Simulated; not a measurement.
**GeF2 (model cell, started as fluorite): following an unstable mode**

Wanted: the energy along a soft mode of GeF2 (model cell, started as fluorite) and the structure at the end.

Calculated with an electronic-structure code; DFT PBEsol, scalar-relativistic, plane waves, PAW.

The structure was built from a prototype and need not be the compound's stable phase.

**1. The structure**

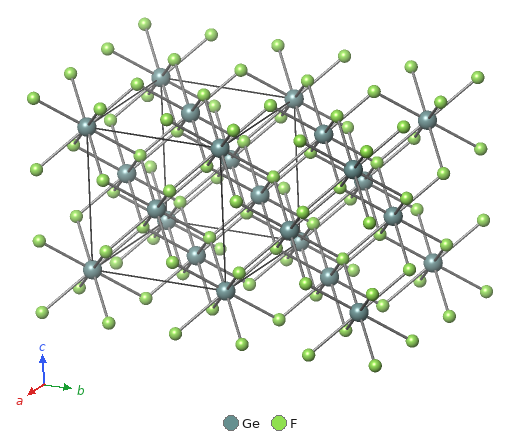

Start, viewed slightly off an axis; germanium teal, fluorine green. 1×2×1 cells are drawn. This picture shows the conventional cell, with its axes. Some periodic images of atoms are drawn too.

As a file:

```cif
data_structure
_symmetry_space_group_name_H-M 'Fm-3m'
_symmetry_Int_Tables_number 225
_cell_length_a 5.4534
_cell_length_b 5.4534
_cell_length_c 5.4534
_cell_angle_alpha 90.000
_cell_angle_beta 90.000
_cell_angle_gamma 90.000
_cell_volume 162.18
loop_
_atom_site_label
_atom_site_type_symbol
_atom_site_symmetry_multiplicity
_atom_site_Wyckoff_symbol
_atom_site_fract_x
_atom_site_fract_y
_atom_site_fract_z
_atom_site_occupancy
Ge1 Ge 4 a 0.00000 0.00000 0.00000 1
F1 F 8 c 0.25000 0.75000 0.75000 1
```

**2. Phonons on a q mesh**

The cell comes from relaxations at this level that are not shown. Stability and thermal properties need the whole zone. Linear response on a 4×4×4 q mesh gives force constants as far as a supercell of that size would, and the tensors from the zone-centre run are typed in so that the long-range dipole term is interpolated apart.

input.yaml reads:

```yaml
crystal:
  lattice:
    - [0.0, 2.7266772251, 2.7266772251]
    - [2.7266772251, 0.0, 2.7266772251]
    - [2.7266772251, 2.7266772251, 0.0]
  atoms:
    - { symbol: Ge, position: [0.0, 0.0, 0.0] }
    - { symbol: F, position: [0.25, 0.25, 0.25] }
    - { symbol: F, position: [0.75, 0.75, 0.75] }
kpoints:
  mp_grid: { grid: [8, 8, 8] }
hamiltonian:
  xc: pbesol
scf:
  occupations: { method: fixed }
output:
  eigenvalues: true
phonons:
  method: dfpt
  qmesh: [4, 4, 4]
  temperatures: { t_max: 1000, t_step: 50 }
  qpath:
    path:
      - [[0.0, 0.0, 0.0], [0.5, 0.0, 0.5], [0.625, 0.25, 0.625]]
      - [[0.375, 0.375, 0.75], [0.0, 0.0, 0.0], [0.5, 0.5, 0.5], [0.5, 0.25, 0.75], [0.5, 0.0, 0.5]]
    npoints: 10
  non_analytic_term:
    high_frequency_dielectric_tensor: [[3.8954, 0.0, 0.0], [0.0, 3.8954, 0.0], [0.0, 0.0, 3.8954]]
    born_effective_charges:
      - { species: Ge, tensor: [[3.5123, 0.0, 0.0], [0.0, 3.5123, 0.0], [0.0, 0.0, 3.5123]] }
      - { species: F, tensor: [[-1.7561, 0.0, 0.0], [0.0, -1.7561, 0.0], [0.0, 0.0, -1.7561]] }
      - { species: F, tensor: [[-1.7561, 0.0, 0.0], [0.0, -1.7561, 0.0], [0.0, 0.0, -1.7561]] }
    source: "zone-centre run at this cell"
```

Command:

```sh
$ dft run input.yaml --threads 4 --pin off --max-ram 7168MiB --backend cpu --events-out ev --progress --plain --runs-dir out
```

Numbers of over 12 decimals in the logs are rounded to 6 here.

The program printed:

```text
Warning: phonons: the dynamical matrix that this run interpolates holds no multipole term above the dipole-dipole one, and a site of this crystal is no centre of inversion, so its interpolated transverse optical and acoustic branches and sound speeds can stay off near Gamma, and the density of states and the thermodynamics with them. What a run solves at a wave vector of phonons.qpoints, Gamma apart, where the deck admits one, is free of this, and under fd what a larger phonons.supercell samples
Engine: dft, aarch64-unknown-linux-gnu
Pseudopotentials: kind: paw
Pseudopotential: Ge, paw, valence charge 14, recommended cutoff 420 eV (normal), Ge.paw
Pseudopotential: F, paw, valence charge 7, recommended cutoff 420 eV (normal), F.paw
Functional definition: PBEsol
  exchange = pbesol_x
  correlation = pbesol_c
Crystal: 3 atoms, lattice volume = 40.544 Å³
Basis set: ecut = 420 eV, 821 PW (Γ), exchange–correlation on 54×54×54 points (8 copies of the dense FFT grid, shifted against one another)
Bands: 18, of which v1, the nominal top of the filled ones, is band 14 counted from 1 (13 counted from 0)
Symmetry: 48 space group operations
k-points: 29 of 512
Non-local potential: Ge, projectors of the file, l = 0: 2, l = 1: 2, l = 2: 3, l = 3: 1
Non-local potential: F, projectors of the file, l = 0: 2, l = 1: 2, l = 2: 1
PAW form: soft (Blöchl's): semilocal exchange-correlation on the pseudo side does not see the compensation charge
PAW frozen core: Ge, regenerated for the run's functional, and the local potential with it (the file was generated under x = pbe(κ = 0.804, μ = 0.219515), c = pbe(β = 0.066725))
PAW frozen core: F, regenerated for the run's functional, and the local potential with it (the file was generated under x = pbe(κ = 0.804, μ = 0.219515), c = pbe(β = 0.066725))
PAW one-centre angular grid: Ge, 590 points (default); XC on 64 Gauss nodes
PAW one-centre angular grid: F, 110 points (default); XC on 64 Gauss nodes
Initial density: superposition of atomic densities (neutral atoms: chi_scale 0, normalization atom), corrected by the library's trained network
Initial wavefunctions: pseudopotential atomic-orbital guess
Functional: x = pbesol(κ = 0.804, μ = 0.123457), c = pbesol(β = 0.046)
SCF iter   1: F=—  HF=-5854.497155 eV  |F-HF|=—  |Δ(HF+E_count)|=         —  Δρ=1.39e-2  dr2=4.97e-2  ethr=1.77e-3  ⟨swp⟩=3.9  Hψ=2104  notcnv=0  defer=38
preconditioner: auto → none  [insulator: Δε(μ)=3.585 eV  Ē_g=20.188 eV  n_scr=14 (ndim 8)  ℏωp=30.9 eV  f_vac=0.119  ε∞_Penn≈3.3]
SCF iter   2: F=—  HF=-5854.489183 eV  |F-HF|=—  |Δ(HF+E_count)|=   7.97e-3  Δρ=8.49e-3  dr2=1.94e-2  ethr=1.77e-4  ⟨swp⟩=2.0  Hψ=1087  notcnv=0  defer=44
SCF iter   3: F=—  HF=-5854.483689 eV  |F-HF|=—  |Δ(HF+E_count)|=   5.49e-3  Δρ=6.55e-4  dr2=1.24e-4  ethr=6.92e-5  ⟨swp⟩=2.0  Hψ=776  notcnv=0  defer=48
SCF iter   4: F=—  HF=-5854.483762 eV  |F-HF|=—  |Δ(HF+E_count)|=   7.30e-5  Δρ=2.03e-4  dr2=8.52e-6  ethr=4.42e-7  ⟨swp⟩=2.0  Hψ=743  notcnv=0  defer=46
SCF iter   5: F=—  HF=-5854.483775 eV  |F-HF|=—  |Δ(HF+E_count)|=   1.36e-5  Δρ=3.09e-5  dr2=1.71e-7  ethr=3.04e-8  ⟨swp⟩=2.1  Hψ=740  notcnv=0  defer=7
SCF iter   6: F=—  HF=-5854.483777 eV  |F-HF|=—  |Δ(HF+E_count)|=   1.71e-6  Δρ=6.98e-6  dr2=1.19e-8  ethr=6.10e-10  ⟨swp⟩=2.0  Hψ=925  notcnv=0
SCF iter   7: F=—  HF=-5854.483777 eV  |F-HF|=—  |Δ(HF+E_count)|=   8.78e-9  Δρ=1.21e-6  dr2=2.48e-10  ethr=4.24e-11  ⟨swp⟩=2.0  Hψ=922  notcnv=0
SCF iter   8: F=-5854.483777 eV  HF=-5854.483777 eV  |F-HF|=1.82e-12  |Δ(HF+E_count)|=  1.82e-12  Δρ=1.00e-7  dr2=1.90e-12  ethr=1.00e-12  ⟨swp⟩=5.7  Hψ=2992  notcnv=0
SCF 1 converged in 8 iterations: F = -5854.483777 eV  dr2 = 1.90e-12
  greatest PAW one-centre occupation: 0.999 electrons in one spin orbital (limit 2), on the Ge atom at site 0 (counted from 0), in its partial waves of l = 2
NSCF: frozen V_eff on 29 k-points
NSCF: frozen V_eff on 59 k-points
DFPT response loops at q = (0, 0, 0) (fractional): preconditioner auto → none (the input reference at scf.mixing.eps_inf says where Resta's filter doesn't serve); β = 0.50; Broyden in place of MSR1
NSCF: frozen V_eff on 576 k-points
DFPT response loops at q = (0, 0, 0.25) (fractional): mixed as the last ones told, above
NSCF: frozen V_eff on 300 k-points
DFPT response loops at q = (0, 0, -0.5) (fractional): preconditioner auto → Resta (q_TF=auto, 2.565 Å⁻¹)  ε∞=4.0 (no band partly filled); β = 1.00, the filter's whole step (`scf.mixing.beta` (0.50) is not read by the response loops at its default; to damp them type it under 1.00, their step now; it binds the ground state too); Broyden in place of MSR1
NSCF: frozen V_eff on 328 k-points
DFPT response loops at q = (0, 0.25, 0.25) (fractional): preconditioner auto → none (the input reference at scf.mixing.eps_inf says where Resta's filter doesn't serve); β = 0.50; Broyden in place of MSR1
NSCF: frozen V_eff on 1024 k-points
DFPT response loops at q = (0, 0.25, -0.5) (fractional): mixed as the last ones told, above
NSCF: frozen V_eff on 576 k-points
DFPT response loops at q = (0, 0.25, -0.25) (fractional): mixed as the last ones told, above
NSCF: frozen V_eff on 190 k-points
DFPT response loops at q = (0, -0.5, -0.5) (fractional): preconditioner auto → Resta (q_TF=auto, 2.565 Å⁻¹)  ε∞=4.0 (no band partly filled); β = 1.00, the filter's whole step (`scf.mixing.beta` (0.50) is not read by the response loops at its default; to damp them type it under 1.00, their step now; it binds the ground state too); Broyden in place of MSR1
NSCF: frozen V_eff on 328 k-points
DFPT response loops at q = (0.25, -0.5, -0.25) (fractional): preconditioner auto → none (the input reference at scf.mixing.eps_inf says where Resta's filter doesn't serve); β = 0.50; Broyden in place of MSR1
SCF converged after 8 iterations
Free energy (F): -5854.483777 eV
Harris-Foulkes:  -5854.483777 eV  (|F-HF|=1.82e-12)
Internal energy: -5854.483777 eV  (E = F + TS)
E sigma→0 (E₀):  -5854.483777 eV
Fermi energy:    4.910903 eV
--- Per-component energies (eV) ---
  E_band       = -231.035448
  E_kinetic    = 518.846992
  E_local      = -3404.047316  (includes V_loc(G=0)·N_el)
  E_nonlocal   = 559.353327
  E_hartree    = 1393.707958
  E_xc         = -231.304145
  E_vxc        = -265.966512  (∫ρ·V_xc dr)
  E_paw        = -2356.379707  (= ΣΔE_a)
  E_vpaw       = -426.641552  (= ΣTr[D̂ρ^β])
  E_aug_tail   = 0.003664  (compensation charges beyond the density's cutoff)
  E_ewald      = -2335.667371
  E_core_change = 1.002821  (= ΣΔE_core)
  E_smearing   = -0.000000  (= −TS)
  E_closure    = 0.000000  (closes the sum)
  Σ components = -5854.483777   (vs F -5854.483777, Δ=0.00e0)
--- Band table (eV; the first three rows and the last of 29) ---
  k-point 0: bands = [... 10 lower, 1.1081, 2.1895, 2.1895, 2.1895, 10.3325, 10.3325, 10.3325, 16.0928]
  k-point 1: bands = [... 10 lower, 1.1041, 2.1215, 2.1215, 2.8652, 10.0713, 10.4917, 10.4917, 16.7800]
  k-point 2: bands = [... 10 lower, 1.1060, 1.9483, 1.9483, 3.8885, 9.7442, 10.8869, 10.8869, 17.8994]
  k-point 28: bands = [... 10 lower, 1.1266, 2.7500, 2.7744, 4.8833, 10.3942, 10.3942, 12.0363, 14.3374]
--- Phonons (Γ-DFPT): 2 representative perturbations + reference (Σ response iterations 7) ---
  ASR residual: 2.097e-5 → 0.000e0 eV/Å²; symmetrization residual: 1.530e-7 eV/Å²
  ASR residual per site (eV/Å²): 2.10e-5 6.13e-6 6.13e-6
  Γ frequencies (cm⁻¹): -112.55 -112.55 -112.55 0.00 0.00 0.00 260.59 260.59 260.59
--- Phonons (arbitrary-q DFPT): 8 irreducible q on the 4×4×4 mesh ---
  q = [0.0000, 0.0000, 0.0000] (star 1, of the zone-centre solve; hermiticity 1.15e-7, symmetrization 1.52e-12): -112.55 -112.55 -112.55 -0.00 0.00 0.00 260.59 260.59 260.59
  q = [0.0000, 0.0000, 0.2500] (star 8, 2 solved perturbations on 288 of 512 k-point pairs; hermiticity 7.99e-7, symmetrization 1.26e-12): -115.38 -115.38 74.21 74.21 115.44 216.18 240.91 240.91 353.15
  q = [0.0000, 0.0000, -0.5000] (star 4, 2 solved perturbations on 150 of 512 k-point pairs; hermiticity 1.26e-6, symmetrization 1.21e-12): -124.53 -124.53 47.78 116.82 116.82 216.24 216.24 237.34 312.20
  q = [0.0000, 0.2500, 0.2500] (star 6, 4 solved perturbations in 528 linear systems a pass and spin channel, the states on 164 of 512 k-point pairs; hermiticity 1.22e-6, symmetrization 4.42e-13): -130.44 -130.44 56.51 56.51 160.22 193.30 229.41 229.41 370.36
  q = [0.0000, 0.2500, -0.5000] (star 24, 4 solved perturbations in 1600 linear systems a pass and spin channel, the states on 512 of 512 k-point pairs; hermiticity 8.37e-7, symmetrization 1.21e-13): -126.83 -111.73 62.59 112.44 127.13 182.58 193.56 217.66 346.27
  q = [0.0000, 0.2500, -0.2500] (star 12, 4 solved perturbations in 904 linear systems a pass and spin channel, the states on 288 of 512 k-point pairs; hermiticity 9.26e-7, symmetrization 7.38e-13): -131.90 -113.30 86.35 130.66 138.57 175.22 202.61 226.89 341.94
  q = [0.0000, -0.5000, -0.5000] (star 3, 4 solved perturbations in 308 linear systems a pass and spin channel, the states on 95 of 512 k-point pairs; hermiticity 1.65e-6, symmetrization 5.97e-13): -126.88 -126.88 24.58 91.49 91.49 176.16 176.16 230.02 359.49
  q = [0.2500, -0.5000, -0.2500] (star 6, 4 solved perturbations in 502 linear systems a pass and spin channel, the states on 164 of 512 k-point pairs; hermiticity 2.03e-6, symmetrization 7.65e-13): -118.54 66.61 69.57 72.25 72.25 185.08 185.08 193.52 348.90
  sum rule: each row above includes the acoustic sum rule's correction from the zone centre's row sums; it moved no ω² by more than (0.30 cm⁻¹)²
  mesh force constants: q→R imaginary residual 6.62e-18; ASR residual 2.097e-5 → 0.000e0 eV/Å²; symmetrization residual 3.553e-15 eV/Å²
  interpolated dispersion: 63 rows × 9 modes
  density of states and harmonic sums: on the 20×20×20 q-mesh, interpolated from the force constants of a 4×4×4 supercell (with the dipole–dipole term of supplied tensors)
  largest difference from the sums on the solved wave vectors: F 9.20e-3 eV, S 1.24e-5 and C_V 4.29e-6 eV/K
  zero-point energy: 0.077845 eV/cell   skipped modes (ω ≤ 0): 517, of them read as no rigid motion or as one in doubt: 514 (2.005e0 modes/cell left out, lowest -143.42 cm⁻¹)   left out of the sums: 2.23e-1 of the cell's modes: C_V's classical limit lies that fraction below 3 k_B per atom; for a crystal, a wire or a layer, F and S can be off by more, and a phonons.interpolated_qmesh denser along its periods is the remedy for the sampling
```

The job ended after 1.8 min (4 threads of Arm Neoverse V1, shared host; peak memory 1.2 GiB).

Numbers from this step:

* gap on the k-mesh: 3.707 eV
* volume per atom: 13.51 Å³
* sum-rule residual before enforcement: 2.10e-5 eV/Å²
* lowest frequency on the path: -143.4 cm⁻¹
* point group: m-3m
* highest frequency on the path or at a solved wavevector: 376 cm⁻¹
* highest optical mode at the zone centre (no LO-TO term): 260.6 cm⁻¹
* lowest optical zone-centre mode: -112.5 cm⁻¹
* lowest mode on the q mesh (acoustic modes at Γ apart): -131.9 cm⁻¹

Frequencies (cm⁻¹) solved at each irreducible wavevector; negative means imaginary. Frequencies by wavevector, by row:

```
q in reciprocal lattice units  star  mode 1  mode 2  mode 3  mode 4  mode 5  mode 6  mode 7  mode 8  mode 9
                        0 0 0     1  -112.5  -112.5  -112.5       0       0       0   260.6   260.6   260.6
                     0 0 0.25     8  -115.4  -115.4    74.2    74.2   115.4   216.2   240.9   240.9   353.1
                     0 0 -0.5     4  -124.5  -124.5    47.8   116.8   116.8   216.2   216.2   237.3   312.2
                  0 0.25 0.25     6  -130.4  -130.4    56.5    56.5   160.2   193.3   229.4   229.4   370.4
                  0 0.25 -0.5    24  -126.8  -111.7    62.6   112.4   127.1   182.6   193.6   217.7   346.3
                 0 0.25 -0.25    12  -131.9  -113.3    86.3   130.7   138.6   175.2   202.6   226.9   341.9
                  0 -0.5 -0.5     3  -126.9  -126.9    24.6    91.5    91.5   176.2   176.2     230   359.5
              0.25 -0.5 -0.25     6  -118.5    66.6    69.6    72.2    72.2   185.1   185.1   193.5   348.9
```

Interpolated from a 4×4×4 q mesh, with the LO-TO term (at Γ the limit along the path; where Γ stands inside the path, tables give the limit on arrival). The phonon branches at the labelled points (cm⁻¹):

```
    point  branch 1  branch 2  branch 3  branch 4  branch 5  branch 6  branch 7  branch 8  branch 9
        Γ      -113      -113         0         0         0       261       261       261       376
        X      -127      -127        25        92        92       176       176       230       360
        U      -120       -68       -41        70       140       160       198       202       352
jump to K      -120       -68       -41        70       140       160       198       202       352
        Γ      -113      -113         0         0         0       261       261       261       376
        L      -124      -124        48       117       117       216       216       237       312
        W      -118        67        70        72        72       185       185       194       349
        X      -127      -127        25        92        92       176       176       230       360
```

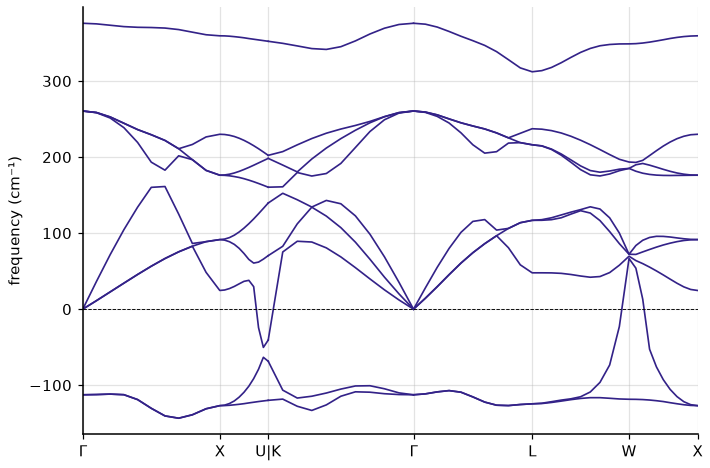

Phonon branches along the path.

Symmetry leaves 8 wavevectors to solve. The lowest mode among them, the acoustic zeros apart, lies at q = (0, 0.25, -0.25) and is imaginary, 131.9i cm⁻¹, so the energy falls along it. Between them the interpolated path dips to 143i cm⁻¹.

**3. The mode frozen in, largest atomic shift 0 Å**

The mode followed lies at q = (0, 0.25, 0.25) with frequency 130.4i cm⁻¹ and is 2-fold degenerate, one of the unstable modes though not the softest. At small amplitude the distorted cell has space group no. 92 by a symmetry search on the positions. The undistorted cell that holds it gives the zero of energy on the same k mesh.

System of this step: GeF2 (model cell, started as fluorite). Symmetry: Fm-3m, No. 225, cubic system. The conventional cell has a = 5.453 Å, b = 5.453 Å, c = 5.453 Å, α = 90.00°, β = 90.00°, γ = 90.00°. Nearest to Ge lie 8 F at 2.36 Å. F has 4 Ge at 2.36 Å nearest. Farther neighbours and most contacts between anions are not listed.

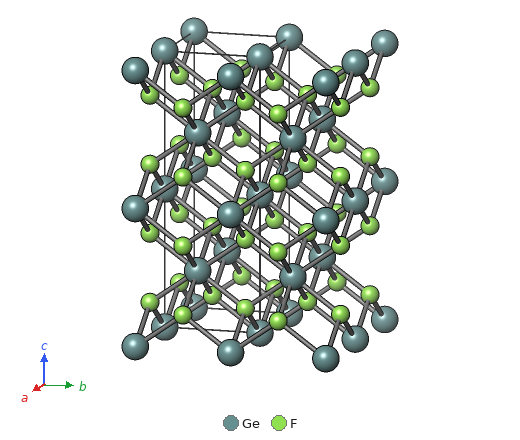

The cell of this step (germanium teal, fluorine green). 2×2×1 cells are drawn. Some periodic images of atoms are drawn too.

input.yaml reads:

```yaml
crystal:
  lattice:
    - [0.0, -2.7266772251, -2.7266772251]
    - [0.0, 2.7266772251, -2.7266772251]
    - [10.9067089003, 0.0, 0.0]
  atoms:
    - { symbol: Ge, position: [0.5, 0.5, 0.75] }
    - { symbol: Ge, position: [0.5, 0.5, 0.25] }
    - { symbol: Ge, position: [0.0, 0.0, 0.5] }
    - { symbol: Ge, position: [0.0, 0.0, 0.0] }
    - { symbol: F, position: [0.0, 0.5, 0.875] }
    - { symbol: F, position: [0.0, 0.5, 0.375] }
    - { symbol: F, position: [0.5, 0.0, 0.625] }
    - { symbol: F, position: [0.5, 0.0, 0.125] }
    - { symbol: F, position: [0.0, 0.5, 0.125] }
    - { symbol: F, position: [0.0, 0.5, 0.625] }
    - { symbol: F, position: [0.5, 0.0, 0.875] }
    - { symbol: F, position: [0.5, 0.0, 0.375] }
kpoints:
  mp_grid: { grid: [6, 6, 2] }
hamiltonian:
  xc: pbesol
scf:
  occupations: { method: gaussian, width: 0.02 }
output:
  forces: true
  stress: true
  eigenvalues: true
```

The program printed:

```text
[...]
Crystal: 12 atoms, lattice volume = 162.178 Å³
Basis set: ecut = 420 eV, 3245 PW (Γ), exchange–correlation on 54×54×150 points (8 copies of the dense FFT grid, shifted against one another)
Bands: 68, of which v1, the nominal top of the filled ones, is band 56 counted from 1 (55 counted from 0)
Symmetry: 64 space group operations
[...]
k-points: 20 of 72
[...]
k-point 0: bands = [... 52 lower, 2.8624, 3.7023, 3.7023, 4.5724, 8.6179, 9.0363, 9.0363, 10.3325, ... 5 higher]
  k-point 1: bands = [... 52 lower, 2.8024, 2.8024, 4.3505, 4.3505, 8.6521, 8.6521, 9.8228, 9.8228, ... 5 higher]
  k-point 2: bands = [... 52 lower, 2.9051, 4.1392, 4.1392, 4.7185, 9.1243, 9.3343, 9.3343, 10.0019, ... 5 higher]
  k-point 19: bands = [... 52 lower, 4.7311, 4.7311, 4.7311, 4.7311, 9.1828, 9.1828, 9.1828, 9.1828, ... 5 higher]
[key lines of the parts left out:]
SCF converged after 7 iterations
Free energy (F): -23417.935986 eV
Fermi energy:    6.764432 eV
P = ⅓ Tr σ = 0.0013 GPa (0.013 kbar)
```

It took 3.5 s on 4 threads; peak memory 0.61 GiB.

This step gave:

- pressure: 0.001255 GPa
- energy from the undistorted cell: 0 meV/atom

At this level the gap is 3.71 eV on the k-mesh of the self-consistent run, which can miss the band edges.

**4. The mode frozen in, largest atomic shift 0.32 Å**

The atoms are moved along the unstable eigenvector, the largest shift by 0.32 Å, with the cell fixed.

input.yaml reads:

```yaml
crystal:
  lattice:
    - [0.0, -2.7266772251, -2.7266772251]
    - [0.0, 2.7266772251, -2.7266772251]
    - [10.9067089003, 0.0, 0.0]
  atoms:
    - { symbol: Ge, position: [0.4646511641, 0.4646511641, 0.75] }
    - { symbol: Ge, position: [0.5353488359, 0.5353488359, 0.25] }
    - { symbol: Ge, position: [-0.0353488359, 0.0353488359, 0.5] }
    - { symbol: Ge, position: [0.0353488359, -0.0353488359, 0.0] }
    - { symbol: F, position: [0.0417776565, 0.5717020921, 0.875] }
    - { symbol: F, position: [-0.0417776565, 0.4282979079, 0.375] }
    - { symbol: F, position: [0.5717020921, 0.0417776565, 0.625] }
    - { symbol: F, position: [0.4282979079, -0.0417776565, 0.125] }
    - { symbol: F, position: [-0.0717020921, 0.5417776565, 0.125] }
    - { symbol: F, position: [0.0717020921, 0.4582223435, 0.625] }
    - { symbol: F, position: [0.4582223435, 0.0717020921, 0.875] }
    - { symbol: F, position: [0.5417776565, -0.0717020921, 0.375] }
kpoints:
  mp_grid: { grid: [6, 6, 2] }
hamiltonian:
  xc: pbesol
scf:
  occupations: { method: gaussian, width: 0.02 }
output:
  forces: true
  stress: true
  eigenvalues: true
```

The program printed:

```text
[...]
Crystal: 12 atoms, lattice volume = 162.178 Å³
Basis set: ecut = 420 eV, 3245 PW (Γ), exchange–correlation on 54×54×150 points (8 copies of the dense FFT grid, shifted against one another)
Bands: 68, of which v1, the nominal top of the filled ones, is band 56 counted from 1 (55 counted from 0)
Symmetry: 8 space group operations
[...]
k-points: 20 of 72
[...]
k-point 0: bands = [... 52 lower, 2.6388, 3.9170, 3.9170, 5.0539, 9.2871, 9.9081, 9.9081, 10.6248, ... 5 higher]
  k-point 1: bands = [... 52 lower, 2.9150, 2.9150, 4.7411, 4.7411, 9.3984, 9.3984, 10.5432, 10.5432, ... 5 higher]
  k-point 2: bands = [... 52 lower, 2.9230, 4.2376, 4.2970, 5.1358, 9.7501, 9.9003, 10.0486, 10.4250, ... 5 higher]
  k-point 19: bands = [... 52 lower, 4.8704, 4.8704, 4.8704, 4.8704, 9.4427, 9.4427, 9.4427, 9.4427, ... 5 higher]
[key lines of the parts left out:]
SCF converged after 7 iterations
Free energy (F): -23418.216829 eV
Fermi energy:    7.065353 eV
P = ⅓ Tr σ = 5.9635 GPa (59.635 kbar)
```

Run time: 4.8 s. Hardware: 4 threads; peak memory 0.57 GiB.

A gap read on the k-mesh alone can miss the band edges.

This step gave:

* pressure: 5.964 GPa
* gap on the k-mesh: 3.682 eV
* energy from the undistorted cell: -23.40 meV/atom

The energy, extrapolated to zero smearing, is -23.40 meV/atom against the undistorted cell.

[end of part 1 of 3]

[Logs are printed without paths, hosts, clocks, repeated set-up lines and the standing remarks that a program may print on its own settings, such as how far it seeks lower states.]

[Hosts, paths, dates, database ids (printed as entryN), source tags and the programs' standing remarks are cut or masked in the printed files.]
